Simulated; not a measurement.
## Molecular dynamics of C$_{41}$H$_{19}$ (part 1 of 4)

- system: C$_{41}$H$_{19}$ (slab, 60 atoms in the cell)
- method: DFT PBE, scalar-relativistic, plane waves, PAW, PAW set soft_1, spin-polarised

The input holds or restrains some coordinates. It belongs to a series of runs on one base structure; here: dynamics from the start.

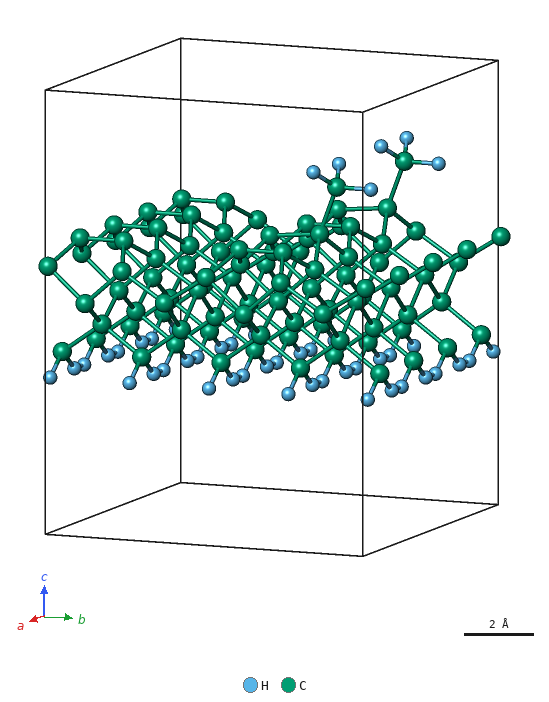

Figure 1. The starting structure (ball-and-stick view of the 2 × 1 repeat of the cell, with the vacuum cut short, seen slightly off an axis). An atom can appear more than once, as a periodic image.

**Input file**
```yaml
accuracy: low
crystal:
  lattice:
    - [5.048742, 0.0, 0.0]
    - [0.0, 10.097485, 0.0]
    - [0.0, 0.0, 17.1647]
  atoms:
    - { symbol: H, position: [0.4277868, 0.0, 0.0582591] }
    - { symbol: H, position: [0.0722132, 0.0, 0.0582591] }
    - { symbol: H, position: [0.9277868, 0.0, 0.0582591] }
    - { symbol: H, position: [0.5722132, 0.0, 0.0582591] }
    - { symbol: H, position: [0.4277868, 0.25, 0.0582591] }
    - { symbol: H, position: [0.0722132, 0.25, 0.0582591] }
    - { symbol: H, position: [0.9277868, 0.25, 0.0582591] }
    - { symbol: H, position: [0.5722132, 0.25, 0.0582591] }
    - { symbol: H, position: [0.4277868, 0.5, 0.0582591] }
    - { symbol: H, position: [0.0722132, 0.5, 0.0582591] }
    - { symbol: H, position: [0.9277868, 0.5, 0.0582591] }
    - { symbol: H, position: [0.5722132, 0.5, 0.0582591] }
    - { symbol: H, position: [0.4277868, 0.75, 0.0582591] }
    - { symbol: H, position: [0.0722132, 0.75, 0.0582591] }
    - { symbol: H, position: [0.9277868, 0.75, 0.0582591] }
    - { symbol: H, position: [0.5722132, 0.75, 0.0582591] }
    - { symbol: C, position: [0.25, 0.0, 0.0952362] }
    - { symbol: C, position: [0.75, 0.0, 0.0952362] }
    - { symbol: C, position: [0.25, 0.25, 0.0952362] }
    - { symbol: C, position: [0.75, 0.25, 0.0952362] }
    - { symbol: C, position: [0.25, 0.5, 0.0952362] }
    - { symbol: C, position: [0.75, 0.5, 0.0952362] }
    - { symbol: C, position: [0.25, 0.75, 0.0952362] }
    - { symbol: C, position: [0.75, 0.75, 0.0952362] }
    - { symbol: C, position: [0.25, 0.125, 0.1472324] }
    - { symbol: C, position: [0.75, 0.125, 0.1472324] }
    - { symbol: C, position: [0.25, 0.375, 0.1472324] }
    - { symbol: C, position: [0.75, 0.375, 0.1472324] }
    - { symbol: C, position: [0.25, 0.625, 0.1472324] }
    - { symbol: C, position: [0.75, 0.625, 0.1472324] }
    - { symbol: C, position: [0.25, 0.875, 0.1472324] }
    - { symbol: C, position: [0.75, 0.875, 0.1472324] }
    - { symbol: C, position: [2.633e-05, 0.12494776, 0.19398601] }
    - { symbol: C, position: [0.49997769, 0.12495313, 0.19398247] }
    - { symbol: C, position: [2.364e-05, 0.37474363, 0.2045538] }
    - { symbol: C, position: [0.49996618, 0.37474938, 0.20455839] }
    - { symbol: C, position: [0.00364921, 0.62625053, 0.1949142] }
    - { symbol: C, position: [0.49635854, 0.62624124, 0.19491998] }
    - { symbol: C, position: [3.447e-05, 0.87479788, 0.20477846] }
    - { symbol: C, position: [0.49994372, 0.87478846, 0.20477926] }
    - { symbol: C, position: [1.436e-05, 0.00838384, 0.25391203] }
    - { symbol: C, position: [0.49999156, 0.00839311, 0.25390218] }
    - { symbol: C, position: [-1.919e-05, 0.24164535, 0.25385594] }
    - { symbol: C, position: [0.50002036, 0.24164505, 0.25385132] }
    - { symbol: C, position: [0.00427279, 0.50651875, 0.25396349] }
    - { symbol: C, position: [0.49569274, 0.50653637, 0.25396629] }
    - { symbol: C, position: [0.00160343, 0.74144757, 0.25339663] }
    - { symbol: C, position: [0.49838527, 0.74142874, 0.25339782] }
    - { symbol: C, position: [0.2500048, 0.05659677, 0.29362165] }
    - { symbol: C, position: [0.75000126, 0.05645385, 0.29363922] }
    - { symbol: C, position: [0.25000401, 0.19392934, 0.2934846] }
    - { symbol: C, position: [0.74999902, 0.19356371, 0.29359939] }
    - { symbol: C, position: [0.24999381, 0.54739411, 0.29430913] }
    - { symbol: C, position: [0.74995947, 0.55670392, 0.29223196] }
    - { symbol: C, position: [0.25002138, 0.7039696, 0.3028455] }
    - { symbol: C, position: [0.74996997, 0.6945306, 0.29270868] }
    - { symbol: C, position: [0.25023334, 0.75776671, 0.38574665] }
    - { symbol: H, position: [0.07046221, 0.72654938, 0.41662378] }
    - { symbol: H, position: [0.42343477, 0.72120088, 0.41781561] }
    - { symbol: H, position: [0.25693702, 0.86680347, 0.38583719] }
magnetization:
  spin_polarized: true
basis:
  ecutwfc: 420.0
kpoints:
  mp_grid: { grid: [2, 1, 1] }
hamiltonian:
  xc: pbe
  pseudopotentials: { kind: paw, paw: { folder: soft_1 } }
scf:
  occupations: { method: fermi_dirac, width: 0.02 }
  lower_state_search: "off"
md:
  timestep: 0.5
  n_steps: 50
  ensemble: nvt_nose_hoover
  temperature: 500.0
  initial_velocities: maxwell_boltzmann
  seed: 215413
  nose_hoover: { tau: 50.0, chain_length: 5 }
  constraints:
    - { sites: [0, 1, 2, 3, 4, 5, 6, 7, 8, 9, 10, 11, 12, 13, 14, 15, 16, 17, 18, 19, 20, 21, 22, 23, 24, 25, 26, 27, 28, 29, 30, 31] }
```

Hardware: 2 threads of Arm Neoverse V2, 24 GiB of memory available, shared host.

Launched with:
```bash
dft run input.yaml --threads 2 --pin off --max-ram 5120MiB --backend cpu --events-out ev --progress --plain --runs-dir out
```

**The program's output**
```
Warning: md: disabling space-group detection — thermal motion breaks the input geometry's symmetry, so no spatial operation reduces the k-mesh or symmetrises the density; time reversal is kept, so that k and −k are solved as one point where they differ and the mesh holds both, and exact exchange and, on two spinor components, a DFT+U term hold to it where the run has them: on two components no moment then forms, and a state that bears one, which a typed moment (crystal.atoms[].spin; refused beside efield: under a hybrid functional) reaches, can lie lower, under hf by electronvolts; crystal.symmetry.detect: false (a key that needs symmetry detection or time reversal refuses this as the deck is read) with time_reversal: false beside it drops time reversal too
Engine: dft, aarch64-unknown-linux-gnu
Pseudopotentials: kind: paw
Pseudopotential: H, paw, valence charge 1, recommended cutoff 420 eV (normal), [file]
Pseudopotential: C, paw, valence charge 4, recommended cutoff 420 eV (normal), [file]
Functional definition: PBE
  parameter kappa = 0.804
  parameter beta = 0.06672455060314922
  exchange = pbe_x(kappa = kappa, mu = beta*pi^2/3)
  correlation = pbe_c(beta = beta)
Crystal: 60 atoms, lattice volume = 875.049 Å³
Basis set: ecut = 420 eV, 17145 PW (Γ), exchange–correlation on 72×144×240 points (8 copies of the dense FFT grid, shifted against one another)
Bands: 152, of which v1, the nominal top of the filled ones, is band 92 counted from 1 (91 counted from 0)
Symmetry: 1 space group operations
k-points: 2
Non-local potential: H, projectors of the file, l = 0: 2, l = 1: 1
Non-local potential: C, projectors of the file, l = 0: 2, l = 1: 2, l = 2: 1
PAW form: soft (Blöchl's): semilocal exchange-correlation on the pseudo side does not see the compensation charge
PAW one-centre angular grid: H, 110 points (default); XC on 64 Gauss nodes
PAW one-centre angular grid: C, 110 points (default); XC on 64 Gauss nodes
Initial density: superposition of atomic densities (neutral atoms: chi_scale 0, normalization atom)
Initial wavefunctions: pseudopotential atomic-orbital guess
Functional: x = pbe(κ = 0.804, μ = 0.2195149727645171), c = pbe(β = 0.06672455060314922)
SCF iter   1: F=—  HF=-10572.423552 eV  |F-HF|=—  |Δ(HF+E_count)|=         —  Δρ=4.55e-2 (↑4.55e-2 ↓4.55e-2)  dr2=6.83e1  dr2_m=0.00e0  M=0.000 μB ∫|m|=0.000 μB  β_m=0.30  ethr=3.10e-3  ⟨swp⟩=7.5  Hψ=1655  notcnv=0  defer=78
preconditioner: auto → Resta (q_TF=auto, 2.102 Å⁻¹)  ε∞=2.0  [insulator: Δε(μ)=0.317 eV  Ē_g=16.819 eV  σ=0.020 eV  W_gap=1.00  n_scr=142 (ndim 8)  ℏωp=17.0 eV  f_vac=0.547  D(μ)=0.04/eV (n_scr^D=0)  ε∞_Penn≈2.0  vacuum switching on, ρ_ref=2.1e-2 e/Å³]
spin=Collinear: Resta preconditioning applied to the charge; magnetization (m = ρ↑ − ρ↓) channel mixes plain (no charge-response kernel on spin).
SCF iter   2: F=—  HF=-10556.925565 eV  |F-HF|=—  |Δ(HF+E_count)|=    1.55e1  Δρ=3.01e-2 (↑3.01e-2 ↓3.01e-2)  dr2=2.75e1  dr2_m=0.00e0  M=0.000 μB ∫|m|=0.000 μB  β_m=0.55  ethr=3.10e-3  ⟨swp⟩=3.0  Hψ=552  notcnv=0  defer=102
SCF iter   3: F=—  HF=-10547.201337 eV  |F-HF|=—  |Δ(HF+E_count)|=    9.72e0  Δρ=5.15e-3 (↑5.15e-3 ↓5.15e-3)  dr2=1.16e0  dr2_m=0.00e0  M=0.000 μB ∫|m|=0.000 μB  β_m=0.56  ethr=3.10e-3  ⟨swp⟩=4.5  Hψ=781  notcnv=0  defer=111
SCF iter   4: F=—  HF=-10547.218434 eV  |F-HF|=—  |Δ(HF+E_count)|=   1.71e-2  Δρ=3.87e-3 (↑3.87e-3 ↓3.87e-3)  dr2=1.16e0  dr2_m=0.00e0  M=0.000 μB ∫|m|=0.000 μB  β_m=0.46  ethr=6.35e-4  ⟨swp⟩=3.0  Hψ=363  notcnv=0  defer=111
SCF iter   5: F=—  HF=-10541.403267 eV  |F-HF|=—  |Δ(HF+E_count)|=    5.82e0  Δρ=1.93e-2 (↑1.93e-2 ↓1.48e-2)  dr2=1.38e1  dr2_m=1.67e0  M=7.010 μB ∫|m|=7.011 μB  ethr=6.33e-4  ⟨swp⟩=2.0  Hψ=358  notcnv=0  defer=111
Mixer restart at iter 5: flushing history
SCF iter   6: F=—  HF=-10546.104894 eV  |F-HF|=—  |Δ(HF+E_count)|=         —  Δρ=1.01e-2 (↑9.38e-3 ↓1.01e-2)  dr2=1.10e0  dr2_m=6.99e-1  M=1.977 μB ∫|m|=2.544 μB  β_m=0.46  ethr=6.33e-4  ⟨swp⟩=4.5  Hψ=1254  notcnv=0  defer=222
SCF iter   7: F=—  HF=-10547.069333 eV  |F-HF|=—  |Δ(HF+E_count)|=   9.64e-1  Δρ=8.96e-3 (↑8.96e-3 ↓7.17e-3)  dr2=1.27e0  dr2_m=4.68e-1  M=1.000 μB ∫|m|=1.617 μB  β_m=0.44  ethr=6.02e-4  ⟨swp⟩=3.2  Hψ=872  notcnv=0  defer=221
SCF iter   8: F=—  HF=-10547.088558 eV  |F-HF|=—  |Δ(HF+E_count)|=   1.92e-2  Δρ=5.67e-3 (↑5.67e-3 ↓5.10e-3)  dr2=7.32e-2  dr2_m=2.26e-1  M=1.000 μB ∫|m|=1.482 μB  β_m=0.50  ethr=6.02e-4  ⟨swp⟩=2.5  Hψ=730  notcnv=0  defer=223
SCF iter   9: F=—  HF=-10547.342169 eV  |F-HF|=—  |Δ(HF+E_count)|=   2.54e-1  Δρ=1.94e-3 (↑1.75e-3 ↓1.94e-3)  dr2=5.70e-2  dr2_m=2.24e-2  M=1.000 μB ∫|m|=1.211 μB  β_m=0.60  ethr=4.00e-5  ⟨swp⟩=3.5  Hψ=1039  notcnv=0  defer=222
SCF iter  10: F=—  HF=-10547.372856 eV  |F-HF|=—  |Δ(HF+E_count)|=   3.07e-2  Δρ=1.02e-3 (↑1.02e-3 ↓8.85e-4)  dr2=8.24e-2  dr2_m=1.80e-3  M=1.000 μB ∫|m|=1.105 μB  β_m=0.51  ethr=3.11e-5  ⟨swp⟩=3.0  Hψ=977  notcnv=0  defer=222
SCF iter  11: F=—  HF=-10547.361957 eV  |F-HF|=—  |Δ(HF+E_count)|=   1.09e-2  Δρ=6.08e-4 (↑6.08e-4 ↓5.29e-4)  dr2=2.50e-2  dr2_m=1.19e-3  M=1.000 μB ∫|m|=1.102 μB  β_m=0.47  ethr=3.11e-5  ⟨swp⟩=2.0  Hψ=622  notcnv=0  defer=222
SCF iter  12: F=—  HF=-10547.357660 eV  |F-HF|=—  |Δ(HF+E_count)|=   4.30e-3  Δρ=2.71e-4 (↑2.71e-4 ↓2.39e-4)  dr2=2.51e-3  dr2_m=3.36e-4  M=1.000 μB ∫|m|=1.099 μB  β_m=0.70  ethr=1.37e-5  ⟨swp⟩=2.0  Hψ=555  notcnv=0  defer=222
SCF iter  13: F=—  HF=-10547.357491 eV  |F-HF|=—  |Δ(HF+E_count)|=   1.69e-4  Δρ=1.43e-4 (↑1.43e-4 ↓1.26e-4)  dr2=8.55e-4  dr2_m=3.29e-5  M=1.000 μB ∫|m|=1.090 μB  β_m=0.56  ethr=1.37e-6  ⟨swp⟩=2.5  Hψ=747  notcnv=0  defer=222
SCF iter  14: F=—  HF=-10547.357445 eV  |F-HF|=—  |Δ(HF+E_count)|=   4.56e-5  Δρ=6.29e-5 (↑6.29e-5 ↓5.21e-5)  dr2=1.83e-4  dr2_m=1.44e-5  M=1.000 μB ∫|m|=1.087 μB  β_m=0.59  ethr=4.67e-7  ⟨swp⟩=2.0  Hψ=716  notcnv=0  defer=222
SCF iter  15: F=—  HF=-10547.357408 eV  |F-HF|=—  |Δ(HF+E_count)|=   3.72e-5  Δρ=2.18e-5 (↑2.18e-5 ↓2.06e-5)  dr2=1.28e-6  dr2_m=3.24e-6  M=1.000 μB ∫|m|=1.085 μB  β_m=0.70  ethr=9.97e-8  ⟨swp⟩=2.0  Hψ=660  notcnv=0  defer=222
SCF iter  16: F=—  HF=-10547.357474 eV  |F-HF|=—  |Δ(HF+E_count)|=   6.53e-5  Δρ=1.49e-5 (↑1.40e-5 ↓1.49e-5)  dr2=4.86e-7  dr2_m=1.57e-6  M=1.000 μB ∫|m|=1.083 μB  β_m=0.85  ethr=7.01e-10  ⟨swp⟩=3.0  Hψ=1133  notcnv=0  defer=222
SCF iter  17: F=—  HF=-10547.357477 eV  |F-HF|=—  |Δ(HF+E_count)|=   3.64e-6  Δρ=1.08e-5 (↑1.08e-5 ↓1.06e-5)  dr2=4.89e-7  dr2_m=8.41e-7  M=1.000 μB ∫|m|=1.082 μB  β_m=0.92  ethr=2.66e-10  ⟨swp⟩=3.0  Hψ=948  notcnv=0  defer=222
SCF iter  18: F=—  HF=-10547.357480 eV  |F-HF|=—  |Δ(HF+E_count)|=   2.74e-6  Δρ=8.42e-6 (↑8.42e-6 ↓7.02e-6)  dr2=7.82e-7  dr2_m=3.60e-7  M=1.000 μB ∫|m|=1.082 μB  β_m=0.96  ethr=2.66e-10  ⟨swp⟩=3.0  Hψ=982  notcnv=0  defer=222
SCF iter  19: F=—  HF=-10547.357482 eV  |F-HF|=—  |Δ(HF+E_count)|=   1.93e-6  Δρ=7.60e-6 (↑7.60e-6 ↓7.30e-6)  dr2=2.56e-6  dr2_m=6.31e-8  M=1.000 μB ∫|m|=1.081 μB  β_m=0.73  ethr=2.66e-10  ⟨swp⟩=3.0  Hψ=985  notcnv=0  defer=222
SCF iter  20: F=—  HF=-10547.357482 eV  |F-HF|=—  |Δ(HF+E_count)|=   5.58e-8  Δρ=5.61e-6 (↑3.64e-6 ↓5.61e-6)  dr2=1.54e-6  dr2_m=2.90e-8  M=1.000 μB ∫|m|=1.081 μB  β_m=0.54  ethr=2.66e-10  ⟨swp⟩=3.0  Hψ=862  notcnv=0  defer=222
iter 21 did not close the SCF: its close was put off for a magnetic moment that had not settled (scf_convergence_deferred on its scf_iter line)
SCF iter  21: F=-10547.357482 eV  HF=-10547.357482 eV  |F-HF|=1.18e-8  |Δ(HF+E_count)|=   1.26e-7  Δρ=1.49e-6 (↑1.49e-6 ↓1.26e-6)  dr2=2.94e-8  dr2_m=1.05e-8  M=1.000 μB ∫|m|=1.081 μB  β_m=0.52  ethr=5.46e-11  ⟨swp⟩=3.0  Hψ=1912  notcnv=0
iter 22 did not close the SCF: its close was put off for a magnetic moment that had not settled (scf_convergence_deferred on its scf_iter line)
SCF iter  22: F=-10547.357482 eV  HF=-10547.357482 eV  |F-HF|=2.50e-9  |Δ(HF+E_count)|=   1.13e-8  Δρ=7.54e-7 (↑7.54e-7 ↓7.39e-7)  dr2=3.24e-9  dr2_m=3.79e-9  M=1.000 μB ∫|m|=1.081 μB  β_m=0.64  ethr=1.61e-11  ⟨swp⟩=1.8  Hψ=1454  notcnv=0
SCF iter  23: F=-10547.357482 eV  HF=-10547.357482 eV  |F-HF|=3.65e-9  |Δ(HF+E_count)|=   5.92e-9  Δρ=5.35e-7 (↑3.91e-7 ↓5.35e-7)  dr2=5.64e-9  dr2_m=9.68e-10  M=1.000 μB ∫|m|=1.081 μB  ethr=1.77e-12  ⟨swp⟩=1.0  Hψ=1389  notcnv=0
SCF 1 converged in 23 iterations: F = -10547.357482 eV  dr2 = 5.64e-9
  greatest PAW one-centre occupation: 0.682 electrons in one spin orbital (limit 2), on the C atom at site 52 (counted from 0), in its partial waves of l = 0
md step     0: t =     0.00 fs  T =   500.0 K  F+E_penalty+E_count = -10547.35748169 eV  E_kin = 1.809640 eV  conserved = -10545.54784171 eV  (23 SCF iters)
Initial density: handed on by an earlier stage of this run
Initial wavefunctions: those handed on with the density
iter 1 solved again at ethr=4.08e-6 eV; its pass at ethr=3.10e-3 eV (dr2=7.46e-3 eV) is discarded
SCF iter   1: F=—  HF=-10547.334742 eV  |F-HF|=—  |Δ(HF+E_count)|=         —  Δρ=5.90e-4 (↑5.90e-4 ↓5.84e-4)  dr2=7.57e-3  dr2_m=5.73e-5  M=1.000 μB ∫|m|=1.082 μB  β_m=0.30  ethr=4.08e-6  ⟨swp⟩=8.8  Hψ=3154  notcnv=0  defer=3
preconditioner: auto → Resta (q_TF=auto, 2.102 Å⁻¹)  ε∞=2.2  [insulator: Δε(μ)=0.815 eV  Ē_g=15.224 eV  σ=0.020 eV  W_gap=1.00  n_scr=142 (ndim 8)  ℏωp=17.0 eV  f_vac=0.583  D(μ)=0.00/eV (n_scr^D=0)  ε∞_Penn≈2.2  vacuum switching on, ρ_ref=1.7e-2 e/Å³]
[...]
spin=Collinear: Resta preconditioning applied to the charge; magnetization (m = ρ↑ − ρ↓) channel mixes plain (no charge-response kernel on spin).
md step     1: t =     0.50 fs  T =   493.4 K  F+E_penalty+E_count = -10547.33328587 eV  E_kin = 1.785581 eV  conserved = -10545.54770572 eV  (12 SCF iters)
[... from here on the SCF iterations and repeated set-up lines of each step are left out, up to the last step ...]
md step     2: t =     1.00 fs  T =   475.7 K  F+E_penalty+E_count = -10547.26870772 eV  E_kin = 1.721543 eV  conserved = -10545.54717112 eV  (12 SCF iters)
md step     3: t =     1.50 fs  T =   449.3 K  F+E_penalty+E_count = -10547.17232574 eV  E_kin = 1.625999 eV  conserved = -10545.54635641 eV  (12 SCF iters)
md step     4: t =     2.00 fs  T =   417.6 K  F+E_penalty+E_count = -10547.05691282 eV  E_kin = 1.511474 eV  conserved = -10545.54552171 eV  (12 SCF iters)
md step     5: t =     2.50 fs  T =   384.2 K  F+E_penalty+E_count = -10546.93544109 eV  E_kin = 1.390666 eV  conserved = -10545.54495490 eV  (12 SCF iters)
md step     6: t =     3.00 fs  T =   351.5 K  F+E_penalty+E_count = -10546.81676739 eV  E_kin = 1.272303 eV  conserved = -10545.54479458 eV  (12 SCF iters)
```

Cost: the PBE dynamics run behind this (60 atoms in its input) took 22 min of wall time on 2 threads of Arm Neoverse V2. The machine was shared with other jobs. The program was a development build.
